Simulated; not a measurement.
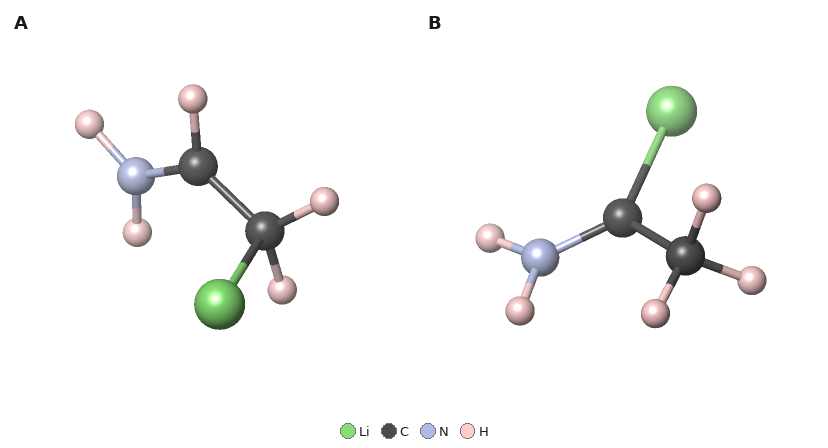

2 stationary structures of one formula. The species has charge +1 and is a spin singlet. Geometries: PBE-D4/def2-SVP. Electronic energies: PBE-D4/def2-SVP, without zero-point energy. No frequency run is at hand to confirm each as a minimum. Each is one conformer, not always the lowest.

**Which is lowest in energy, and by how much?**

A is lowest; B lies 57.6 kJ/mol above it.

Of two timed runs behind this (inputs of 9 atoms), the shorter took 10 s of wall time and the longer 19 s, on 2 threads of AMD EPYC 9R14. The hosts were shared, and the program was a development build.
